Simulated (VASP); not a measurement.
## Geometry relaxation of BiS (part 1 of 2)

The run: geometry relaxation of BiS (R-3m, 2 atoms in the cell). Method and program: Kohn-Sham DFT of a periodic cell, PBE, VASP PAW PBE potentials, recommended, no spin polarisation (VASP 6.6.1).

The structure was made by swapping elements on the sites of another compound; it need not be a known phase. Some settings of this run were made unusual or wrong on purpose.

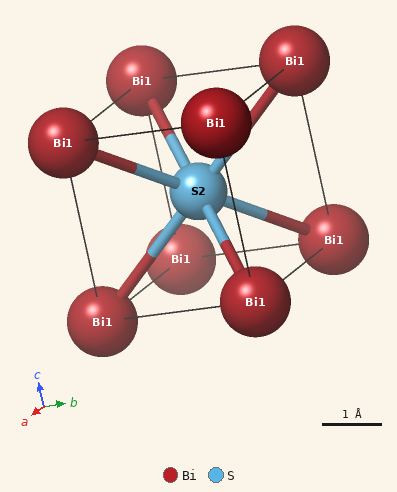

Figure 1. The input geometry (ball-and-stick view of the reduced cell, seen slightly off an axis; atoms are numbered from 1 in the order of the input).

## INCAR
```
SYSTEM = BiS
PREC = Accurate
ENCUT = 900
EDIFF = 1E-6
ISMEAR = 0
SIGMA = 3.0
LREAL = .False.
LASPH = .True.
NELM = 97
ALGO = Normal
ISIF = 3
LWAVE = .False.
LCHARG = .False.
GGA = PE
IBRION = 2
NSW = 30
EDIFFG = -0.01
```

## KPOINTS
```
Automatic mesh
0
Gamma
  8 8 8
  0 0 0
```

## POSCAR
```
BiS
1.0
    2.1092708700      1.2177881000      3.5004874800
   -2.1092708700      1.2177881000      3.5004874800
    0.0000000000     -2.4355762100      3.5004874800
Bi S
1 1
Direct
    0.0000000000      0.0000000000      0.0000000000
    0.5000000000      0.5000000000      0.5000000000
```

Machine: 1 thread of Intel Xeon (Granite Rapids), 64 GiB of memory available, shared host.

Launch command:
```bash
cat potpaw_PBE.64/Bi_d/POTCAR potpaw_PBE.64/S/POTCAR > POTCAR
mpirun -np 1 vasp_std > vasp.out
```

## OSZICAR
```
N       E                     dE             d eps       ncg     rms          rms(c)
DAV:   1     0.195652344741E+03    0.19565E+03   -0.14308E+04  1820   0.231E+03
DAV:   2     0.737858885117E+01   -0.18827E+03   -0.18535E+03  1886   0.488E+02
DAV:   3    -0.102856404311E+02   -0.17664E+02   -0.17120E+02  2456   0.131E+02
DAV:   4    -0.107722549126E+02   -0.48661E+00   -0.48380E+00  1946   0.233E+01
DAV:   5    -0.107885664071E+02   -0.16311E-01   -0.16301E-01  2692   0.429E+00    0.663E+00
DAV:   6    -0.105422745141E+02    0.24629E+00   -0.90171E-01  2368   0.569E+00    0.450E+00
DAV:   7    -0.105476280131E+02   -0.53535E-02   -0.63769E-02  1940   0.159E+00    0.194E+00
DAV:   8    -0.105476754423E+02   -0.47429E-04   -0.47771E-03  2188   0.803E-01    0.314E-01
DAV:   9    -0.105476820570E+02   -0.66147E-05   -0.77834E-04  2300   0.195E-01    0.629E-02
DAV:  10    -0.105477334228E+02   -0.51366E-04   -0.14765E-04  2018   0.108E-01    0.157E-02
DAV:  11    -0.105477332601E+02    0.16272E-06   -0.19536E-05  2588   0.502E-02    0.151E-02
DAV:  12    -0.105477334492E+02   -0.18913E-06   -0.20547E-06  1550   0.109E-02
   1 F= -.10547733E+02 E0= -.80784120E+01  d E =-.105477E+02
       N       E                     dE             d eps       ncg     rms          rms(c)
DAV:   1    -0.136766126769E+02   -0.31289E+01   -0.97975E+01  2204   0.180E+02    0.944E+00
DAV:   2    -0.112198626403E+02    0.24568E+01   -0.49043E+00  2204   0.354E+01    0.374E+00
DAV:   3    -0.106759817683E+02    0.54388E+00   -0.22550E+00  2236   0.217E+01    0.593E-01
DAV:   4    -0.106794701470E+02   -0.34884E-02   -0.59338E-02  1826   0.218E+00    0.325E-01
DAV:   5    -0.106795729010E+02   -0.10275E-03   -0.78619E-03  2286   0.763E-01    0.144E-01
DAV:   6    -0.106796236188E+02   -0.50718E-04   -0.71750E-04  2066   0.269E-01    0.410E-02
DAV:   7    -0.106796091566E+02    0.14462E-04   -0.39678E-04  1880   0.198E-01    0.219E-02
DAV:   8    -0.106796027054E+02    0.64512E-05   -0.26681E-05  2666   0.783E-02    0.884E-03
DAV:   9    -0.106795963445E+02    0.63609E-05   -0.69880E-06  1862   0.240E-02    0.209E-03
DAV:  10    -0.106795958238E+02    0.52064E-06   -0.43235E-07  1312   0.424E-03
   2 F= -.10679596E+02 E0= -.78865100E+01  d E =-.131862E+00
       N       E                     dE             d eps       ncg     rms          rms(c)
DAV:   1    -0.109715252698E+02   -0.29193E+00   -0.83236E+00  2198   0.470E+01    0.293E+00
DAV:   2    -0.107356509565E+02    0.23587E+00   -0.45002E-01  2210   0.106E+01    0.112E+00
DAV:   3    -0.106892926355E+02    0.46358E-01   -0.19211E-01  2318   0.653E+00    0.185E-01
DAV:   4    -0.106895403447E+02   -0.24771E-03   -0.41122E-03  1820   0.592E-01    0.104E-01
DAV:   5    -0.106895972974E+02   -0.56953E-04   -0.85070E-04  2156   0.302E-01    0.449E-02
DAV:   6    -0.106895889850E+02    0.83124E-05   -0.63491E-05  2134   0.981E-02    0.124E-02
DAV:   7    -0.106895938160E+02   -0.48310E-05   -0.38652E-05  1850   0.614E-02    0.626E-03
DAV:   8    -0.106895925434E+02    0.12726E-05   -0.47110E-06  1958   0.324E-02    0.222E-03
DAV:   9    -0.106895925955E+02   -0.52071E-07   -0.42741E-07   946   0.995E-03
   3 F= -.10689593E+02 E0= -.77942998E+01  d E =-.141859E+00
       N       E                     dE             d eps       ncg     rms          rms(c)
DAV:   1    -0.107412911412E+02   -0.51699E-01   -0.14567E+00  2198   0.191E+01    0.124E+00
DAV:   2    -0.106987988174E+02    0.42492E-01   -0.81326E-02  2210   0.445E+00    0.469E-01
DAV:   3    -0.106906969108E+02    0.81019E-02   -0.33491E-02  2308   0.273E+00    0.818E-02
DAV:   4    -0.106907308132E+02   -0.33902E-04   -0.71542E-04  1832   0.249E-01    0.458E-02
DAV:   5    -0.106907341837E+02   -0.33705E-05   -0.15770E-04  2180   0.129E-01    0.189E-02
DAV:   6    -0.106907300141E+02    0.41695E-05   -0.10742E-05  2132   0.417E-02    0.531E-03
DAV:   7    -0.106907323934E+02   -0.23792E-05   -0.54733E-06  1838   0.226E-02    0.213E-03
DAV:   8    -0.106907323619E+02    0.31496E-07   -0.52662E-07   928   0.114E-02
   4 F= -.10690732E+02 E0= -.77520642E+01  d E =-.142999E+00
       N       E                     dE             d eps       ncg     rms          rms(c)
DAV:   1    -0.106932257734E+02   -0.24934E-02   -0.69882E-02  2198   0.412E+00    0.275E-01
DAV:   2    -0.106911573354E+02    0.20684E-02   -0.39896E-03  2216   0.979E-01    0.103E-01
DAV:   3    -0.106907675499E+02    0.38979E-03   -0.16085E-03  2306   0.599E-01    0.186E-02
DAV:   4    -0.106907659498E+02    0.16001E-05   -0.34627E-05  1844   0.549E-02    0.103E-02
DAV:   5    -0.106907630056E+02    0.29442E-05   -0.79360E-06  2208   0.291E-02    0.417E-03
DAV:   6    -0.106907621811E+02    0.82444E-06   -0.44898E-07   928   0.943E-03
   5 F= -.10690762E+02 E0= -.77425415E+01  d E =-.143029E+00
```

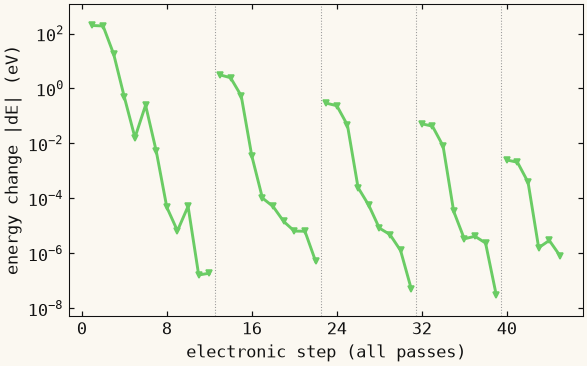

Figure 2. Convergence of the self-consistent field: energy change |dE| against the electronic step. Each stretch between dotted lines is the SCF of one geometry step of a relaxation. The 5 ionic steps take 6 to 12 electronic steps each. The density is held fixed in the first few steps, and dE rises again when its update begins.

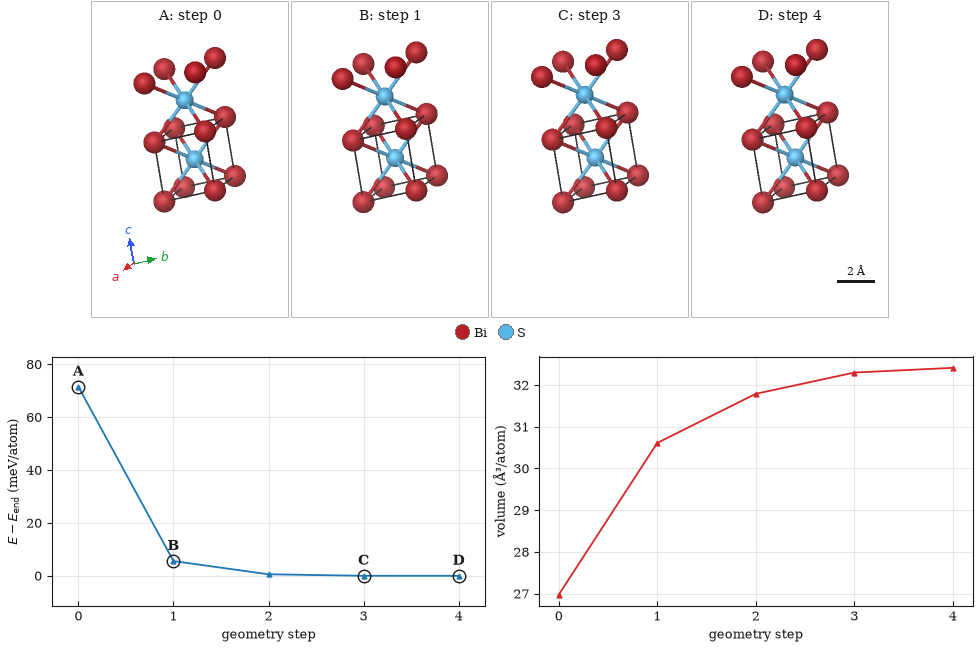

Figure 3. Frames of the relaxation (ball-and-stick view of the reduced cell, repeated 1 × 1 × 2, seen slightly off an axis) above the curves, on which the letters mark them (steps are counted from 0).

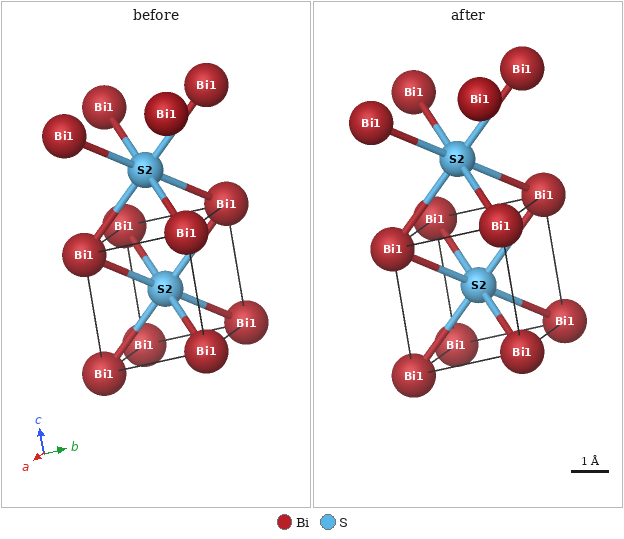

Figure 4. Before (left) and after (right) the relaxation, at one scale (ball-and-stick view of the reduced cell, repeated 1 × 1 × 2, seen slightly off an axis). The atoms keep their places relative to the cell (all moves are under 0.005 Å). The volume changes by +20.2 %, with a = b 4.219 → 4.484 Å (+6.3 %), c 4.264 → 4.535 Å (+6.3 %). Among the contacts that change: Bi1–S2 2.999 → 3.189 Å. The space group stays R-3m (No. 166). After 4 geometry steps the energy has fallen by 71.5 meV per atom. All forces vanish by symmetry, so only the cell relaxes. (Atoms are counted from 1 in the order of the input.)

## Parts of OUTCAR
```
SYSTEM = BiS
   PREC = Accurate
   ENCUT = 900
   EDIFF = 1E-6
   ISMEAR = 0
   LREAL = .False.
   LASPH = .True.
   NELM = 97
   ISIF = 3
   GGA = PE
   IBRION = 2
   NSW = 30
   EDIFFG = -0.01

 ion  position               nearest neighbor table
   1  0.000  0.000  0.000-   2 3.00   2 3.00   2 3.00   2 3.00   2 3.00   2 3.00
   2  0.500  0.500  0.500-   1 3.00   1 3.00   1 3.00   1 3.00   1 3.00   1 3.00

  LATTYP: Found a trigonal (rhomboedric) cell.
 ALAT       =     4.2644394775
 COS(alpha) =     0.5107049814

  Lattice vectors:

 A1 = (   2.1092708700,   1.2177881000,   3.5004874800)
 A2 = (  -2.1092708700,   1.2177881000,   3.5004874800)
 A3 = (   0.0000000000,  -2.4355762100,   3.5004874800)

Analysis of symmetry for initial positions (statically):
=====================================================================
 Subroutine PRICEL returns:
 Original cell was already a primitive cell.

 Routine SETGRP: Setting up the symmetry group for a
 trigonal (rhombohedral) supercell.

 Subroutine GETGRP returns: Found 12 space group operations
 (whereof 12 operations were pure point group operations)
 out of a pool of 12 trial point group operations.

The static configuration has the point symmetry D_3d.

Analysis of symmetry for dynamics (positions and initial velocities):
=====================================================================
 Subroutine PRICEL returns:
 Original cell was already a primitive cell.

 Routine SETGRP: Setting up the symmetry group for a
 trigonal (rhombohedral) supercell.

 Subroutine GETGRP returns: Found 12 space group operations
 (whereof 12 operations were pure point group operations)
 out of a pool of 12 trial point group operations.

The dynamic configuration has the point symmetry D_3d.

 Subroutine INISYM returns: Found 12 space group operations
 (whereof 12 operations are pure point group operations),
 and found     1 'primitive' translations

----------------------------------------------------------------------------------------

                                     Primitive cell

  volume of cell :      53.9491

  direct lattice vectors                    reciprocal lattice vectors
     2.109270870  1.217788100  3.500487480     0.237048739  0.136860153  0.095224832
    -2.109270870  1.217788100  3.500487480    -0.237048739  0.136860153  0.095224832
     0.000000000 -2.435576210  3.500487480     0.000000000 -0.273720307  0.095224832

  length of vectors
     4.264439477  4.264439477  4.264439479     0.289811275  0.289811275  0.289811275

  position of ions in fractional coordinates (direct lattice)
     0.000000000  0.000000000  0.000000000
     0.500000000  0.500000000  0.500000000

  ion indices of the primitive-cell ions
   primitive index   ion index
                 1           1
                 2           2

----------------------------------------------------------------------------------------

 KPOINTS: Automatic mesh

Automatic generation of k-mesh.
 Grid dimensions read from file:
 generate k-points for:    8    8    8

 Generating k-lattice:

  Cartesian coordinates                     Fractional coordinates (reciprocal lattice)
     0.029631092  0.017107519  0.011903104     0.125000000  0.000000000  0.000000000
    -0.029631092  0.017107519  0.011903104     0.000000000  0.125000000  0.000000000
     0.000000000 -0.034215038  0.011903104     0.000000000  0.000000000  0.125000000

  Length of vectors
     0.036226409  0.036226409  0.036226409

  Shift w.r.t. Gamma in fractional coordinates (k-lattice)
     0.000000000  0.000000000  0.000000000

 Subroutine IBZKPT returns following result:
 ===========================================

 Found     65 irreducible k-points:

 Following reciprocal coordinates:
            Coordinates               Weight
  0.000000  0.000000  0.000000      1.000000
  0.125000  0.000000  0.000000      6.000000
  0.250000  0.000000  0.000000      6.000000
  0.375000  0.000000  0.000000      6.000000
  0.500000  0.000000  0.000000      3.000000
  0.125000  0.125000  0.000000      6.000000
  0.250000  0.125000  0.000000     12.000000
  0.375000  0.125000  0.000000     12.000000
  0.500000  0.125000  0.000000     12.000000
 -0.375000  0.125000 -0.000000     12.000000
 -0.250000  0.125000 -0.000000     12.000000
 -0.125000  0.125000  0.000000      6.000000
  0.250000  0.250000  0.000000      6.000000
  0.375000  0.250000  0.000000     12.000000
  0.500000  0.250000  0.000000     12.000000
 -0.375000  0.250000 -0.000000     12.000000
 -0.250000  0.250000  0.000000      6.000000
  0.375000  0.375000  0.000000      6.000000
  0.500000  0.375000  0.000000     12.000000
 -0.375000  0.375000  0.000000      6.000000
  0.500000  0.500000  0.000000      3.000000
  0.125000  0.125000  0.125000      2.000000
  0.250000  0.125000  0.125000      6.000000
  0.375000  0.125000  0.125000      6.000000
 [... further k-points ...]
   k-points           NKPTS =     65   k-points in BZ     NKDIM =     65   number of bands    NBANDS=     14
   number of dos      NEDOS =    301   number of ions     NIONS =      2
   total plane-waves  NPLWV =  74088
   dimension x,y,z NGX =    42 NGY =   42 NGZ =   42
   dimension x,y,z NGXF=    84 NGYF=   84 NGZF=   84
   ions per type =               1   1
   NGX,Y,Z   is equivalent  to a cutoff of  16.37, 16.37, 16.37 a.u.
   NGXF,Y,Z  is equivalent  to a cutoff of  32.75, 32.75, 32.75 a.u.
 SYSTEM =  BiS
   PREC   = accura    normal or accurate (medium, high low for compatibility)
   ISTART =      0    job   : 0-new  1-cont  2-samecut
   ICHARG =      2    charge: 1-file 2-atom 10-const
   ISPIN  =      1    spin polarized calculation?
   LNONCOLLINEAR =      F non collinear calculations
   LSORBIT =      F    spin-orbit coupling
   LASPH  =      T    aspherical Exc in radial PAW
   ENCUT  =  900.0 eV  66.15 Ry    8.13 a.u.  10.43 10.43 10.43*2*pi/ulx,y,z
   NELM   =     97;   NELMIN=  2; NELMDL= -5     # of ELM steps
   EDIFF  = 0.1E-05   stopping-criterion for ELM
   LREAL  =      F    real-space projection
   EDIFFG = -.1E-01   stopping-criterion for IOM
   NSW    =     30    number of steps for IOM
   IBRION =      2    ionic relax: 0-MD 1-quasi-New 2-CG
   NFREE  =      1    steps in history (QN), initial steepest desc. (CG)
   ISIF   =      3    stress and relaxation
   ISYM   =      2    0-nonsym 1-usesym 2-fastsym
   POTIM  = 0.5000    time-step for ionic-motion
   TEBEG  =    0.0;   TEEND  =   0.0 temperature during run
   PSTRESS=    0.0 pullay stress
   NELECT =      21.0000    total number of electrons
   NUPDOWN=      -1.0000    fix difference up-down
   EMIN   =  10.00;   EMAX   =-10.00  energy-range for DOS
   EFERMI =   0.00;   METHOD = LEGACY
   ISMEAR =     0;   SIGMA  =   3.00  broadening in eV -4-tet -1-fermi 0-gaus
   EFERMI_NEDOS =   21; number of points for ismear=-14 and -15
   IALGO  =     38    algorithm
   IMIX   =      4    mixing-type and parameters
     AMIX     =   0.40;   BMIX     =  1.00
     AMIX_MAG =   1.60;   BMIX_MAG =  1.00
  volume/ion in A,a.u.               =      26.97       182.03
  Fermi-wavevector in a.u.,A,eV,Ry     =   1.195327  2.258840 19.440087  1.428806
  Thomas-Fermi vector in A             =   2.331295
   LORBIT       =      0    0 simple, 1 ext, 2 COOP (PROOUT), +10 PAW based schemes
   GGA     = PE    functional components
   LHFCALC =     F    Hartree Fock is set to
   AEXX    =    0.0000 exact exchange contribution
   IVDW    =     0    specifies the selected vdW correction
   LEPSILON=     F    determine dielectric tensor
   LRPA    =     F    only Hartree local field effects (RPA)
 conjugate gradient relaxation of ions
 non-spin polarized calculation
 Gauss-broadening in eV      SIGMA  =   3.00
  energy-cutoff  :      900.00
  volume of cell :       53.95
 maximum number of plane-waves:      3324
 NGX is ok and might be reduce to    42
   NGX = 21   NGY = 21   NGZ = 21

--------------------------------------- Ionic step        1  -------------------------------------------

 number of electron      21.0000001 magnetization

 Free energy of the ion-electron system (eV)
  ---------------------------------------------------
  ext. energy  EPLUGINS =         0.00000000
  ---------------------------------------------------
  free energy    TOTEN  =       -10.54773345 eV

  energy without entropy =       -5.60909055  energy(sigma->0) =       -8.07841200

 E-fermi :   6.2990     XC(G=0):  -9.7504     alpha+bet :-11.0351

 val. band max:        6.2442361580   @ k =  -0.3750   0.1250   0.1250
 cond. band min:       6.3005835222   @ k =   0.5000   0.2500   0.2500
 fundamental gap:      0.0563473642
 Fermi energy:         6.2989935488

 k-point     1 :       0.0000    0.0000    0.0000
  band No.  band energies     occupation
      1     -16.6742      2.00000
      2     -16.6722      2.00000
      3     -16.6722      2.00000
      4     -16.6664      2.00000
      5     -16.6664      2.00000
      6      -8.2353      2.00000
      7      -2.2192      1.99994
      8       3.2369      1.85111
      9       3.3581      1.83436
     10       3.3581      1.83436
     11       9.3551      0.14968
     12       9.3551      0.14968
     13       9.3783      0.14661
     14      11.9406      0.00783

 k-point     2 :       0.1250    0.0000    0.0000
  band No.  band energies     occupation
      1     -16.6728      2.00000
      2     -16.6717      2.00000
      3     -16.6707      2.00000
      4     -16.6665      2.00000
      5     -16.6663      2.00000
      6      -8.0932      2.00000
      7      -2.5433      1.99997
      8       3.2892      1.84405
      9       3.3927      1.82933
     10       3.5169      1.81032
     11       8.4469      0.31128
     12       8.7653      0.24499
     13       8.7710      0.24389
     14      11.9590      0.00763
```
